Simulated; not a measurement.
# CH$_{7}$GeNTe: molecular dynamics (part 1 of 4)

The run: molecular dynamics of CH$_{7}$GeNTe. Method and program: RKS PBE/def2-SVP.

It belongs to a series of runs on one base structure; here: dynamics from the highest image of the converged band.

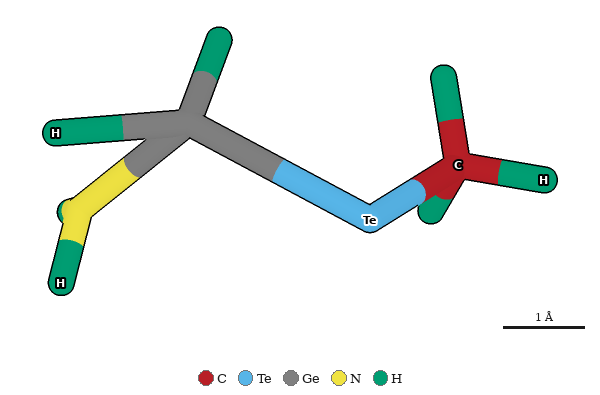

**Figure 1.** The input geometry (stick view, seen at a tilt). Sticks mark near contacts.

The input
```yaml
crystal:
  periodic: [false, false, false]
  atoms:
    - { symbol: C, position_ang: [-1.81947, 1.301584, 0.87914] }
    - { symbol: Te, position_ang: [0.32056, 1.549876, 1.292128] }
    - { symbol: Ge, position_ang: [1.071817, -0.831147, 0.521808] }
    - { symbol: "N", position_ang: [1.617352, -0.994262, -1.417572] }
    - { symbol: H, position_ang: [-2.15201, 0.324017, 1.271833] }
    - { symbol: H, position_ang: [-2.346564, 2.117947, 1.40759] }
    - { symbol: H, position_ang: [-2.003202, 1.370127, -0.207414] }
    - { symbol: H, position_ang: [-0.276929, -1.635599, 0.428922] }
    - { symbol: H, position_ang: [2.280362, -1.679174, -0.22806] }
    - { symbol: H, position_ang: [1.022103, -1.245538, -2.222752] }
    - { symbol: H, position_ang: [2.35118, -0.334833, -1.704922] }
basis:
  gaussian: { orbitals: def2-SVP }
hamiltonian:
  xc: pbe
md:
  timestep: 0.5
  n_steps: 200
  ensemble: nve
  temperature: 100.0
  initial_velocities: maxwell_boltzmann
  seed: 11576
```

Hardware: 2 threads of Intel Xeon (Emerald Rapids), 16 GiB of memory available, shared host.

Launch command:
```bash
dft run input.yaml --threads 2 --pin off --max-ram 3072MiB --backend cpu --events-out ev --progress --plain --runs-dir out
```

Log
```
Engine: dft, x86_64-unknown-linux-gnu
Functional definition: PBE
  parameter kappa = 0.804
  parameter beta = 0.06672455060314922
  exchange = pbe_x(kappa = kappa, mu = beta*pi^2/3)
  correlation = pbe_c(beta = beta)
1407 factors; their error is unknown
mean field evaluation 1: about -66414.3374 eV, gradient 8.2e1 eV
mean field evaluation 2: about -66322.3643 eV, gradient 1.7e2 eV
mean field evaluation 4: about -66427.5025 eV, gradient 2.8e1 eV
mean field evaluation 8: about -66429.9047 eV, gradient 3.4e-1 eV
mean field evaluation 16: about -66429.8427 eV, gradient 6.9e-4 eV
mean field -66429.84272923 eV, -2441.2516925346 hartree, gradient 3.5e-5 eV, S^2 0.000000; 0 other end points of the search recorded, 0 dependent functions left out
the calculation of the forces begins
reference -66429.84276929 eV, -2441.2516940068 hartree; 38, 38 occupied and 83, 83 virtual orbitals, 1407 factors
md step     0: t =     0.00 fs  T =   100.0 K  F+E_penalty+E_count = -66429.84272923 eV  E_kin = 0.116334 eV  conserved = -66429.72639523 eV  (31 SCF iters)
these checks for a lower state are left out or cut short: starts, cluster_reference, orbital_swaps, neighbouring_geometries, increment
1407 factors; their error is unknown
mean field -66429.83894483 eV, -2441.2515534603 hartree, gradient 1.0e-5 eV, S^2 0.000000; 0 other end points of the search recorded, 0 dependent functions left out
the calculation of the forces begins
reference -66429.83898488 eV, -2441.2515549323 hartree; 38, 38 occupied and 83, 83 virtual orbitals, 1407 factors
md step     1: t =     0.50 fs  T =    96.8 K  F+E_penalty+E_count = -66429.83894483 eV  E_kin = 0.112596 eV  conserved = -66429.72634871 eV  (31 SCF iters)
[... from here on the SCF iterations and repeated set-up lines of each step are left out, up to the last step ...]
md step     2: t =     1.00 fs  T =    88.1 K  F+E_penalty+E_count = -66429.82864455 eV  E_kin = 0.102490 eV  conserved = -66429.72615423 eV  (32 SCF iters)
md step     3: t =     1.50 fs  T =    76.6 K  F+E_penalty+E_count = -66429.81497408 eV  E_kin = 0.089105 eV  conserved = -66429.72586914 eV  (32 SCF iters)
md step     4: t =     2.00 fs  T =    66.0 K  F+E_penalty+E_count = -66429.80242642 eV  E_kin = 0.076823 eV  conserved = -66429.72560339 eV  (32 SCF iters)
md step     5: t =     2.50 fs  T =    59.9 K  F+E_penalty+E_count = -66429.79514128 eV  E_kin = 0.069669 eV  conserved = -66429.72547238 eV  (32 SCF iters)
md step     6: t =     3.00 fs  T =    59.8 K  F+E_penalty+E_count = -66429.79515135 eV  E_kin = 0.069617 eV  conserved = -66429.72553447 eV  (32 SCF iters)
md step     7: t =     3.50 fs  T =    65.1 K  F+E_penalty+E_count = -66429.80150358 eV  E_kin = 0.075748 eV  conserved = -66429.72575596 eV  (32 SCF iters)
md step     8: t =     4.00 fs  T =    72.8 K  F+E_penalty+E_count = -66429.81076425 eV  E_kin = 0.084732 eV  conserved = -66429.72603216 eV  (32 SCF iters)
md step     9: t =     4.50 fs  T =    79.4 K  F+E_penalty+E_count = -66429.81860369 eV  E_kin = 0.092357 eV  conserved = -66429.72624662 eV  (31 SCF iters)
md step    10: t =     5.00 fs  T =    81.9 K  F+E_penalty+E_count = -66429.82158563 eV  E_kin = 0.095260 eV  conserved = -66429.72632587 eV  (32 SCF iters)
md step    11: t =     5.50 fs  T =    79.1 K  F+E_penalty+E_count = -66429.81833513 eV  E_kin = 0.092076 eV  conserved = -66429.72625915 eV  (32 SCF iters)
md step    12: t =     6.00 fs  T =    71.9 K  F+E_penalty+E_count = -66429.80975662 eV  E_kin = 0.083671 eV  conserved = -66429.72608549 eV  (32 SCF iters)
md step    13: t =     6.50 fs  T =    62.4 K  F+E_penalty+E_count = -66429.79846787 eV  E_kin = 0.072601 eV  conserved = -66429.72586686 eV  (32 SCF iters)
md step    14: t =     7.00 fs  T =    53.5 K  F+E_penalty+E_count = -66429.78784728 eV  E_kin = 0.062183 eV  conserved = -66429.72566429 eV  (34 SCF iters)
md step    15: t =     7.50 fs  T =    47.7 K  F+E_penalty+E_count = -66429.78106642 eV  E_kin = 0.055543 eV  conserved = -66429.72552384 eV  (34 SCF iters)
md step    16: t =     8.00 fs  T =    47.2 K  F+E_penalty+E_count = -66429.78034246 eV  E_kin = 0.054871 eV  conserved = -66429.72547125 eV  (33 SCF iters)
md step    17: t =     8.50 fs  T =    52.4 K  F+E_penalty+E_count = -66429.78651106 eV  E_kin = 0.060999 eV  conserved = -66429.72551156 eV  (33 SCF iters)
md step    18: t =     9.00 fs  T =    63.0 K  F+E_penalty+E_count = -66429.79893740 eV  E_kin = 0.073307 eV  conserved = -66429.72563053 eV  (33 SCF iters)
md step    19: t =     9.50 fs  T =    77.3 K  F+E_penalty+E_count = -66429.81574789 eV  E_kin = 0.089952 eV  conserved = -66429.72579633 eV  (31 SCF iters)
md step    20: t =    10.00 fs  T =    93.2 K  F+E_penalty+E_count = -66429.83435312 eV  E_kin = 0.108392 eV  conserved = -66429.72596151 eV  (33 SCF iters)
md step    21: t =    10.50 fs  T =   108.4 K  F+E_penalty+E_count = -66429.85221760 eV  E_kin = 0.126149 eV  conserved = -66429.72606825 eV  (31 SCF iters)
md step    22: t =    11.00 fs  T =   121.8 K  F+E_penalty+E_count = -66429.86777998 eV  E_kin = 0.141720 eV  conserved = -66429.72605948 eV  (31 SCF iters)
md step    23: t =    11.50 fs  T =   133.6 K  F+E_penalty+E_count = -66429.88133217 eV  E_kin = 0.155434 eV  conserved = -66429.72589834 eV  (31 SCF iters)
md step    24: t =    12.00 fs  T =   146.1 K  F+E_penalty+E_count = -66429.89555398 eV  E_kin = 0.169961 eV  conserved = -66429.72559258 eV  (33 SCF iters)
md step    25: t =    12.50 fs  T =   163.5 K  F+E_penalty+E_count = -66429.91535882 eV  E_kin = 0.190154 eV  conserved = -66429.72520498 eV  (32 SCF iters)
md step    26: t =    13.00 fs  T =   190.9 K  F+E_penalty+E_count = -66429.94689541 eV  E_kin = 0.222055 eV  conserved = -66429.72484079 eV  (33 SCF iters)
md step    27: t =    13.50 fs  T =   233.2 K  F+E_penalty+E_count = -66429.99594510 eV  E_kin = 0.271341 eV  conserved = -66429.72460411 eV  (31 SCF iters)
md step    28: t =    14.00 fs  T =   293.8 K  F+E_penalty+E_count = -66430.06637107 eV  E_kin = 0.341814 eV  conserved = -66429.72455697 eV  (32 SCF iters)
md step    29: t =    14.50 fs  T =   373.5 K  F+E_penalty+E_count = -66430.15924151 eV  E_kin = 0.434521 eV  conserved = -66429.72472049 eV  (31 SCF iters)
md step    30: t =    15.00 fs  T =   470.6 K  F+E_penalty+E_count = -66430.27260841 eV  E_kin = 0.547468 eV  conserved = -66429.72514002 eV  (31 SCF iters)
md step    31: t =    15.50 fs  T =   580.3 K  F+E_penalty+E_count = -66430.40104231 eV  E_kin = 0.675076 eV  conserved = -66429.72596661 eV  (30 SCF iters)
md step    32: t =    16.00 fs  T =   693.2 K  F+E_penalty+E_count = -66430.53382917 eV  E_kin = 0.806389 eV  conserved = -66429.72743968 eV  (30 SCF iters)
md step    33: t =    16.50 fs  T =   793.1 K  F+E_penalty+E_count = -66430.65226080 eV  E_kin = 0.922677 eV  conserved = -66429.72958351 eV  (31 SCF iters)
md step    34: t =    17.00 fs  T =   858.7 K  F+E_penalty+E_count = -66430.73050187 eV  E_kin = 0.998967 eV  conserved = -66429.73153444 eV  (30 SCF iters)
md step    35: t =    17.50 fs  T =   874.9 K  F+E_penalty+E_count = -66430.74899945 eV  E_kin = 1.017847 eV  conserved = -66429.73115294 eV  (29 SCF iters)
md step    36: t =    18.00 fs  T =   856.6 K  F+E_penalty+E_count = -66430.72337610 eV  E_kin = 0.996544 eV  conserved = -66429.72683259 eV  (30 SCF iters)
md step    37: t =    18.50 fs  T =   859.0 K  F+E_penalty+E_count = -66430.72097595 eV  E_kin = 0.999335 eV  conserved = -66429.72164112 eV  (30 SCF iters)
md step    38: t =    19.00 fs  T =   938.6 K  F+E_penalty+E_count = -66430.81407830 eV  E_kin = 1.091959 eV  conserved = -66429.72211970 eV  (28 SCF iters)
md step    39: t =    19.50 fs  T =  1088.6 K  F+E_penalty+E_count = -66430.99498262 eV  E_kin = 1.266422 eV  conserved = -66429.72856091 eV  (29 SCF iters)
md step    40: t =    20.00 fs  T =  1237.4 K  F+E_penalty+E_count = -66431.17369314 eV  E_kin = 1.439463 eV  conserved = -66429.73422997 eV  (29 SCF iters)
md step    41: t =    20.50 fs  T =  1316.0 K  F+E_penalty+E_count = -66431.26620847 eV  E_kin = 1.530902 eV  conserved = -66429.73530630 eV  (29 SCF iters)
md step    42: t =    21.00 fs  T =  1304.3 K  F+E_penalty+E_count = -66431.25053709 eV  E_kin = 1.517338 eV  conserved = -66429.73319929 eV  (29 SCF iters)
md step    43: t =    21.50 fs  T =  1222.3 K  F+E_penalty+E_count = -66431.15233440 eV  E_kin = 1.421983 eV  conserved = -66429.73035182 eV  (31 SCF iters)
md step    44: t =    22.00 fs  T =  1103.1 K  F+E_penalty+E_count = -66431.01126083 eV  E_kin = 1.283256 eV  conserved = -66429.72800501 eV  (30 SCF iters)
md step    45: t =    22.50 fs  T =   976.0 K  F+E_penalty+E_count = -66430.86177625 eV  E_kin = 1.135401 eV  conserved = -66429.72637507 eV  (31 SCF iters)
md step    46: t =    23.00 fs  T =   862.5 K  F+E_penalty+E_count = -66430.72866043 eV  E_kin = 1.003361 eV  conserved = -66429.72529960 eV  (30 SCF iters)
md step    47: t =    23.50 fs  T =   777.1 K  F+E_penalty+E_count = -66430.62866901 eV  E_kin = 0.904064 eV  conserved = -66429.72460491 eV  (31 SCF iters)
md step    48: t =    24.00 fs  T =   729.4 K  F+E_penalty+E_count = -66430.57276798 eV  E_kin = 0.848554 eV  conserved = -66429.72421358 eV  (31 SCF iters)
md step    49: t =    24.50 fs  T =   724.7 K  F+E_penalty+E_count = -66430.56714598 eV  E_kin = 0.843024 eV  conserved = -66429.72412222 eV  (30 SCF iters)
md step    50: t =    25.00 fs  T =   764.1 K  F+E_penalty+E_count = -66430.61320680 eV  E_kin = 0.888854 eV  conserved = -66429.72435326 eV  (31 SCF iters)
md step    51: t =    25.50 fs  T =   844.4 K  F+E_penalty+E_count = -66430.70722501 eV  E_kin = 0.982286 eV  conserved = -66429.72493919 eV  (30 SCF iters)
md step    52: t =    26.00 fs  T =   957.5 K  F+E_penalty+E_count = -66430.83988837 eV  E_kin = 1.113930 eV  conserved = -66429.72595847 eV  (31 SCF iters)
md step    53: t =    26.50 fs  T =  1089.7 K  F+E_penalty+E_count = -66430.99526788 eV  E_kin = 1.267690 eV  conserved = -66429.72757762 eV  (31 SCF iters)
md step    54: t =    27.00 fs  T =  1219.5 K  F+E_penalty+E_count = -66431.14875421 eV  E_kin = 1.418750 eV  conserved = -66429.73000392 eV  (31 SCF iters)
md step    55: t =    27.50 fs  T =  1316.7 K  F+E_penalty+E_count = -66431.26498355 eV  E_kin = 1.531799 eV  conserved = -66429.73318450 eV  (30 SCF iters)
md step    56: t =    28.00 fs  T =  1344.9 K  F+E_penalty+E_count = -66431.30064877 eV  E_kin = 1.564578 eV  conserved = -66429.73607106 eV  (30 SCF iters)
md step    57: t =    28.50 fs  T =  1278.0 K  F+E_penalty+E_count = -66431.22266244 eV  E_kin = 1.486779 eV  conserved = -66429.73588349 eV  (30 SCF iters)
md step    58: t =    29.00 fs  T =  1134.0 K  F+E_penalty+E_count = -66431.04899267 eV  E_kin = 1.319268 eV  conserved = -66429.72972428 eV  (30 SCF iters)
md step    59: t =    29.50 fs  T =   998.9 K  F+E_penalty+E_count = -66430.88266627 eV  E_kin = 1.162047 eV  conserved = -66429.72061953 eV  (30 SCF iters)
md step    60: t =    30.00 fs  T =   979.8 K  F+E_penalty+E_count = -66430.85843993 eV  E_kin = 1.139844 eV  conserved = -66429.71859607 eV  (29 SCF iters)
md step    61: t =    30.50 fs  T =  1099.2 K  F+E_penalty+E_count = -66431.00508921 eV  E_kin = 1.278705 eV  conserved = -66429.72638457 eV  (30 SCF iters)
md step    62: t =    31.00 fs  T =  1267.9 K  F+E_penalty+E_count = -66431.20961962 eV  E_kin = 1.474997 eV  conserved = -66429.73462246 eV  (30 SCF iters)
md step    63: t =    31.50 fs  T =  1379.8 K  F+E_penalty+E_count = -66431.34205309 eV  E_kin = 1.605159 eV  conserved = -66429.73689395 eV  (30 SCF iters)
md step    64: t =    32.00 fs  T =  1391.0 K  F+E_penalty+E_count = -66431.35293687 eV  E_kin = 1.618250 eV  conserved = -66429.73468700 eV  (30 SCF iters)
md step    65: t =    32.50 fs  T =  1316.5 K  F+E_penalty+E_count = -66431.26280174 eV  E_kin = 1.531527 eV  conserved = -66429.73127478 eV  (31 SCF iters)
md step    66: t =    33.00 fs  T =  1193.5 K  F+E_penalty+E_count = -66431.11680753 eV  E_kin = 1.388454 eV  conserved = -66429.72835382 eV  (30 SCF iters)
md step    67: t =    33.50 fs  T =  1058.2 K  F+E_penalty+E_count = -66430.95727314 eV  E_kin = 1.230997 eV  conserved = -66429.72627577 eV  (30 SCF iters)
md step    68: t =    34.00 fs  T =   937.8 K  F+E_penalty+E_count = -66430.81590021 eV  E_kin = 1.091002 eV  conserved = -66429.72489823 eV  (30 SCF iters)
md step    69: t =    34.50 fs  T =   851.3 K  F+E_penalty+E_count = -66430.71440659 eV  E_kin = 0.990362 eV  conserved = -66429.72404509 eV  (30 SCF iters)
md step    70: t =    35.00 fs  T =   810.4 K  F+E_penalty+E_count = -66430.66646360 eV  E_kin = 0.942826 eV  conserved = -66429.72363734 eV  (30 SCF iters)
md step    71: t =    35.50 fs  T =   820.8 K  F+E_penalty+E_count = -66430.67859124 eV  E_kin = 0.954902 eV  conserved = -66429.72368883 eV  (31 SCF iters)
md step    72: t =    36.00 fs  T =   881.6 K  F+E_penalty+E_count = -66430.74985343 eV  E_kin = 1.025565 eV  conserved = -66429.72428865 eV  (31 SCF iters)
md step    73: t =    36.50 fs  T =   984.2 K  F+E_penalty+E_count = -66430.87056864 eV  E_kin = 1.144955 eV  conserved = -66429.72561354 eV  (31 SCF iters)
md step    74: t =    37.00 fs  T =  1110.6 K  F+E_penalty+E_count = -66431.01995115 eV  E_kin = 1.292020 eV  conserved = -66429.72793133 eV  (31 SCF iters)
md step    75: t =    37.50 fs  T =  1230.5 K  F+E_penalty+E_count = -66431.16296637 eV  E_kin = 1.431536 eV  conserved = -66429.73143064 eV  (30 SCF iters)
md step    76: t =    38.00 fs  T =  1301.4 K  F+E_penalty+E_count = -66431.24953575 eV  E_kin = 1.513958 eV  conserved = -66429.73557733 eV  (30 SCF iters)
md step    77: t =    38.50 fs  T =  1279.1 K  F+E_penalty+E_count = -66431.22601480 eV  E_kin = 1.488084 eV  conserved = -66429.73793095 eV  (29 SCF iters)
md step    78: t =    39.00 fs  T =  1151.8 K  F+E_penalty+E_count = -66431.07410692 eV  E_kin = 1.339924 eV  conserved = -66429.73418288 eV  (29 SCF iters)
md step    79: t =    39.50 fs  T =   983.9 K  F+E_penalty+E_count = -66430.86845751 eV  E_kin = 1.144625 eV  conserved = -66429.72383276 eV  (30 SCF iters)
md step    80: t =    40.00 fs  T =   903.4 K  F+E_penalty+E_count = -66430.76821273 eV  E_kin = 1.050937 eV  conserved = -66429.71727593 eV  (30 SCF iters)
md step    81: t =    40.50 fs  T =   982.6 K  F+E_penalty+E_count = -66430.86666697 eV  E_kin = 1.143106 eV  conserved = -66429.72356079 eV  (29 SCF iters)
md step    82: t =    41.00 fs  T =  1151.2 K  F+E_penalty+E_count = -66431.07336691 eV  E_kin = 1.339228 eV  conserved = -66429.73413923 eV  (29 SCF iters)
md step    83: t =    41.50 fs  T =  1278.9 K  F+E_penalty+E_count = -66431.22598613 eV  E_kin = 1.487807 eV  conserved = -66429.73817884 eV  (29 SCF iters)
md step    84: t =    42.00 fs  T =  1297.8 K  F+E_penalty+E_count = -66431.24566046 eV  E_kin = 1.509743 eV  conserved = -66429.73591740 eV  (30 SCF iters)
md step    85: t =    42.50 fs  T =  1218.2 K  F+E_penalty+E_count = -66431.14906468 eV  E_kin = 1.417229 eV  conserved = -66429.73183596 eV  (29 SCF iters)
md step    86: t =    43.00 fs  T =  1083.3 K  F+E_penalty+E_count = -66430.98877167 eV  E_kin = 1.260270 eV  conserved = -66429.72850133 eV  (31 SCF iters)
md step    87: t =    43.50 fs  T =   933.7 K  F+E_penalty+E_count = -66430.81253247 eV  E_kin = 1.086160 eV  conserved = -66429.72637221 eV  (30 SCF iters)
md step    88: t =    44.00 fs  T =   797.5 K  F+E_penalty+E_count = -66430.65281634 eV  E_kin = 0.927727 eV  conserved = -66429.72508972 eV  (31 SCF iters)
md step    89: t =    44.50 fs  T =   692.7 K  F+E_penalty+E_count = -66430.53007457 eV  E_kin = 0.805808 eV  conserved = -66429.72426664 eV  (31 SCF iters)
md step    90: t =    45.00 fs  T =   630.9 K  F+E_penalty+E_count = -66430.45764750 eV  E_kin = 0.733901 eV  conserved = -66429.72374691 eV  (32 SCF iters)
md step    91: t =    45.50 fs  T =   619.1 K  F+E_penalty+E_count = -66430.44379338 eV  E_kin = 0.720180 eV  conserved = -66429.72361349 eV  (32 SCF iters)
md step    92: t =    46.00 fs  T =   658.7 K  F+E_penalty+E_count = -66430.49036621 eV  E_kin = 0.766248 eV  conserved = -66429.72411849 eV  (31 SCF iters)
md step    93: t =    46.50 fs  T =   742.3 K  F+E_penalty+E_count = -66430.58912208 eV  E_kin = 0.863518 eV  conserved = -66429.72560414 eV  (32 SCF iters)
md step    94: t =    47.00 fs  T =   849.8 K  F+E_penalty+E_count = -66430.71701518 eV  E_kin = 0.988632 eV  conserved = -66429.72838352 eV  (32 SCF iters)
md step    95: t =    47.50 fs  T =   945.8 K  F+E_penalty+E_count = -66430.83269403 eV  E_kin = 1.100285 eV  conserved = -66429.73240935 eV  (31 SCF iters)
md step    96: t =    48.00 fs  T =   982.8 K  F+E_penalty+E_count = -66430.87979378 eV  E_kin = 1.143352 eV  conserved = -66429.73644159 eV  (31 SCF iters)
md step    97: t =    48.50 fs  T =   921.5 K  F+E_penalty+E_count = -66430.80912864 eV  E_kin = 1.072058 eV  conserved = -66429.73707031 eV  (31 SCF iters)
md step    98: t =    49.00 fs  T =   773.0 K  F+E_penalty+E_count = -66430.62975310 eV  E_kin = 0.899252 eV  conserved = -66429.73050061 eV  (32 SCF iters)
md step    99: t =    49.50 fs  T =   631.0 K  F+E_penalty+E_count = -66430.45423456 eV  E_kin = 0.734032 eV  conserved = -66429.72020207 eV  (31 SCF iters)
md step   100: t =    50.00 fs  T =   616.5 K  F+E_penalty+E_count = -66430.43560092 eV  E_kin = 0.717252 eV  conserved = -66429.71834933 eV  (30 SCF iters)
md step   101: t =    50.50 fs  T =   750.6 K  F+E_penalty+E_count = -66430.60054444 eV  E_kin = 0.873194 eV  conserved = -66429.72735051 eV  (31 SCF iters)
md step   102: t =    51.00 fs  T =   930.8 K  F+E_penalty+E_count = -66430.81834843 eV  E_kin = 1.082874 eV  conserved = -66429.73547444 eV  (31 SCF iters)
md step   103: t =    51.50 fs  T =  1049.6 K  F+E_penalty+E_count = -66430.95759696 eV  E_kin = 1.221081 eV  conserved = -66429.73651572 eV  (31 SCF iters)
md step   104: t =    52.00 fs  T =  1075.0 K  F+E_penalty+E_count = -66430.98410047 eV  E_kin = 1.250569 eV  conserved = -66429.73353125 eV  (32 SCF iters)
md step   105: t =    52.50 fs  T =  1030.6 K  F+E_penalty+E_count = -66430.92929470 eV  E_kin = 1.198959 eV  conserved = -66429.73033594 eV  (32 SCF iters)
md step   106: t =    53.00 fs  T =   951.9 K  F+E_penalty+E_count = -66430.83558773 eV  E_kin = 1.107395 eV  conserved = -66429.72819245 eV  (32 SCF iters)
```

Run time: the PBE/def2-SVP dynamics run behind this (11 atoms in its input) took 5.8 min on 2 threads of Intel Xeon Platinum 8559C (Emerald Rapids). The machine was shared, so the time is rough. The program was a development build.
